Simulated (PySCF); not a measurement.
# One shape, several levels: H3NO (hydroxylamine)

Aim: a comparison of 3 runs (SVWN5/STO-6G, QCISD(T)/STO-6G, CCSD(T)/STO-6G) of H3NO (hydroxylamine). The job is set up through a Python script.

The results are computed with PySCF 2.14.0.

10 further runs of the same task are left out: 2 that didn't finish, 8 set aside as unsound or not needed.

## (1) Starting point

H3NO: 5 atoms, total charge 0, spin state singlet. SMILES: `NO`. The O2–H5 distance was set to 1.740 Å, away from the relaxed value. At this shape a bond of the SMILES string is far longer than usual.

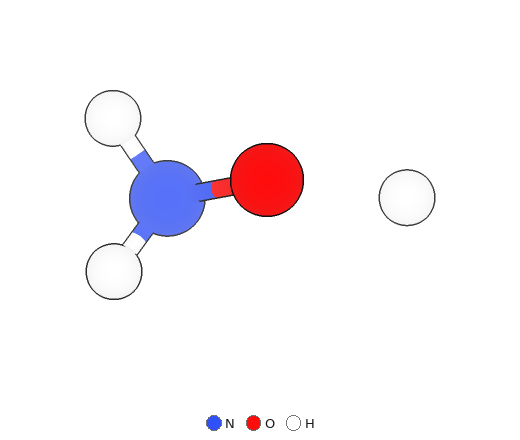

The structure, seen from a chosen angle (nitrogen blue, oxygen red, hydrogen white).

## (2) The energy at SVWN5/STO-6G (run 1)

input.xyz reads:

```xyz
5
H3NO
N     -0.782045    -0.637147     0.088069
O     -0.231405     0.403543     0.902749
H     -0.764905    -1.476847     0.666249
H     -1.759825    -0.385017    -0.053631
H      1.125640     1.012630     0.000530
```

run.py reads:

```python
from pyscf import gto, dft

molecule = gto.Mole()
molecule.atom = 'input.xyz'
molecule.basis = 'sto-6g'
molecule.charge = 0
molecule.max_memory = 1860
molecule.verbose = 4
molecule.build()

myscf = dft.RKS(molecule)
myscf.xc = 'svwn'
myscf.conv_tol = 1e-10
myscf.grids.level = 5
myscf.kernel()
if not myscf.converged:
    myscf = myscf.newton().run(myscf.mo_coeff, myscf.mo_occ)

etot = myscf.e_tot
print('Final energy', etot)
```

On the command line:

```sh
$ OMP_NUM_THREADS=1 python run.py
```

Log:

```text
PySCF version 2.14.0

[... 83 lines left out ...]
converged SCF energy = -130.01503611879
Final energy -130.01503611878974
```

Run time: 2.8 s. Hardware: 1 thread of Arm Neoverse V1, shared host; peak memory 0.13 GiB.

## (3) The energy at QCISD(T)/STO-6G (run 2)

input.py reads:

```python
from pyscf import gto, cc

system = gto.M(
    atom='''
N     -1.477851    -1.204033     0.166426
O     -0.437292     0.762586     1.705948
H     -1.445461    -2.790836     1.259028
H     -3.325587    -0.727577    -0.101348
H      2.127151     1.913593     0.001002
''',
    verbose=3,
    basis='sto-6g',
    max_memory=1860,
    unit='bohr',
)

calc0 = system.RHF()
calc0.conv_tol = 1e-10
calc0.kernel()
if not calc0.converged:
    calc0 = calc0.newton().run(calc0.mo_coeff, calc0.mo_occ)

mycc = cc.QCISD(calc0, frozen=2)
mycc.kernel()
e_t = mycc.qcisd_t()
e_tot = mycc.e_tot + e_t
print('E(%s) = %.9f' % ('QCISD(T)', e_tot))
```

On the command line:

```sh
$ OMP_NUM_THREADS=1 python input.py
```

Log:

```text
converged SCF energy = -130.303159145354
E(QCISD) = -130.5181672176795  E_corr = -0.2150080723252362
QCISD(T) correction = -0.0026738087454761
E(QCISD(T)) = -130.520841026
```

Wall time 1.2 s (1 thread of Arm Neoverse V1, shared host); peak memory 0.12 GiB.

## (4) A single-point energy at CCSD(T)/STO-6G (run 3)

input.py reads:

```python
from pyscf import gto, scf, cc

mol = gto.Mole()
mol.atom = [
    ('N', (-0.782045, -0.637147, 0.088069)),
    ('O', (-0.231405, 0.403543, 0.902749)),
    ('H', (-0.764905, -1.476847, 0.666249)),
    ('H', (-1.759825, -0.385017, -0.053631)),
    ('H', (1.125640, 1.012630, 0.000530)),
]
mol.verbose = 4
mol.max_memory = 1860
mol.basis = 'sto-6g'
mol.build()

mf = scf.RHF(mol)
mf.conv_tol = 1e-10
mf.kernel()
if not mf.converged:
    mf = mf.newton().run(mf.mo_coeff, mf.mo_occ)

mycc = cc.CCSD(mf, frozen=2)
mycc.kernel()
e_t = mycc.ccsd_t()
e_final = mycc.e_tot + e_t
print('Final energy', e_final)
```

On the command line:

```sh
$ OMP_NUM_THREADS=1 python input.py
```

Log:

```text
PySCF version 2.14.0

[... 59 lines left out ...]
converged SCF energy = -130.303159011488
[... 12 lines left out ...]
Init t2, MP2 energy = -130.448487788198  E_corr(MP2) -0.145328776709579
[... 15 lines left out ...]
CCSD converged
[... 2 lines left out ...]
Final energy -130.52074621289574
```

Run time: 1 s. Hardware: 1 thread of Arm Neoverse V1, shared host; peak memory 0.1 GiB.

## (5) The series

```tsv
run	level	integration grid	frozen core orbitals	energy (Eh)	dipole moment (D) of the reference	HOMO energy (eV)	LUMO energy (eV)	wall time
1	SVWN5/STO-6G	5	–	-130.015036	1.67	-1.97	0.14	2.8 s
2	QCISD(T)/STO-6G	–	2	-130.520841	1.13	-7.62	4.93	1.2 s
3	CCSD(T)/STO-6G	–	2	-130.520746	1.13	-7.62	4.93	1 s
```

## (6) Results

| quantity | value |
| --- | --- |
| run 3: total energy | -130.52075 Eh |
| run 3: dipole moment (Hartree–Fock density) | 1.13 D |
| run 3: HOMO energy (Hartree–Fock orbitals) | -7.62 eV |
| run 3: LUMO energy (Hartree–Fock orbitals) | 4.93 eV |
| run 3: HOMO–LUMO gap (Hartree–Fock orbitals) | 12.55 eV |
| run 3: correlation energy (2 core orbitals frozen) | -217.6 mEh |
| run 3: (T) correction | -2.84 mEh |
| run 3: T1 diagnostic | 0.015 |

**Reading.** In runs 1, 2, 3 the basis is minimal, so the values are rough. In runs 1, 2, 3 a closed-shell determinant meets a far-stretched bond, which it describes badly. All runs together took 5 s, the longest 2.8 s.
